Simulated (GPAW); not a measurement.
# Eigenchannels: one Li atom in a Ge chain

The transmission of one Li atom in a Ge chain is taken apart here into eigenchannels, independent ways through the junction (PBE in GPAW). They are numbered by size at each energy, so that one number can stand for different waves at different energies. The atoms stand where they were built, without relaxation. Both spins are treated alike.

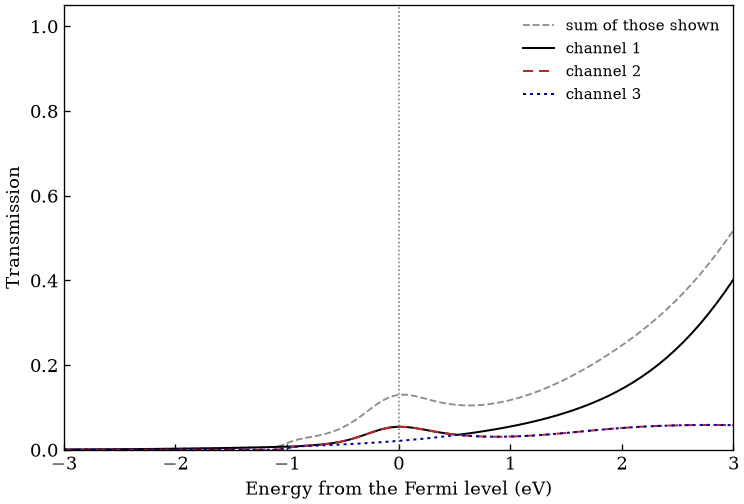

At the Fermi level channel 1, channel 2 and channel 3 pass 0.05, 0.05 and 0.02 of an electron wave for each spin. The leads are straight, evenly spaced chains, which a free chain of such atoms needn't be.

Values given without a source come from calculations.

Measured cost: 25 s on 1 thread of Arm Neoverse V1, shared host (GPAW, transmission, PBE, LCAO, LiGe10, 11 atoms, k-mesh 1×1×3, basis szp(dzp), transverse mesh 1×1).
